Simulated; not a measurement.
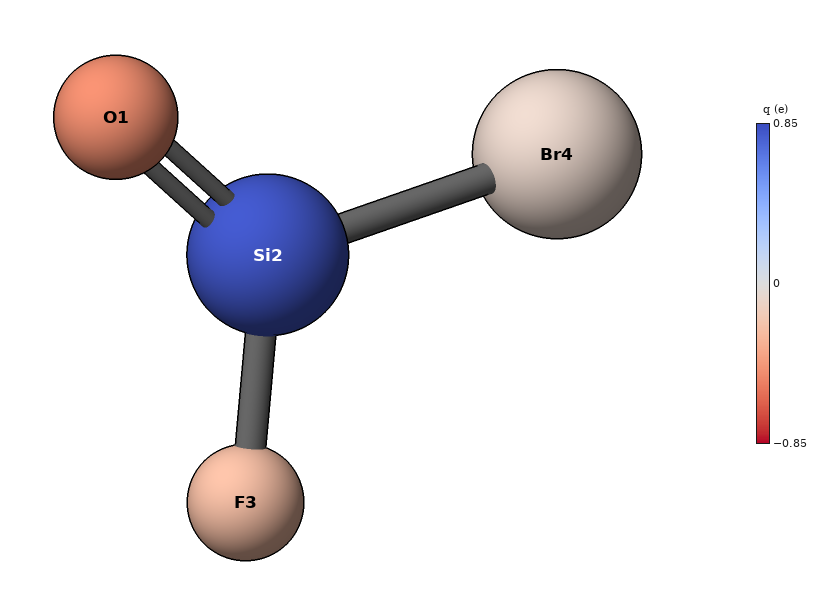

Atoms are coloured by their Mulliken charges. The computed structure is the end point of a PBE0-D4/def2-TZVP optimisation. No frequency run is at hand to confirm it as a minimum. Level of theory: RKS PBE0-D4/def2-TZVP.

Give the Mulliken charges atom by atom.

| atom | value (e) |
| --- | --- |
| O1 | −0.47 |
| Si2 | 0.80 |
| F3 | −0.25 |
| Br4 | −0.08 |

Mulliken values depend strongly on the basis set and can even reverse the polarity of a bond.

Timing: the PBE0-D4/def2-TZVP relaxation behind this (4 atoms in its input) needed 21 s of wall time on 2 threads of Arm Neoverse V2. The host was shared, so the time is rough. The program was a development build.
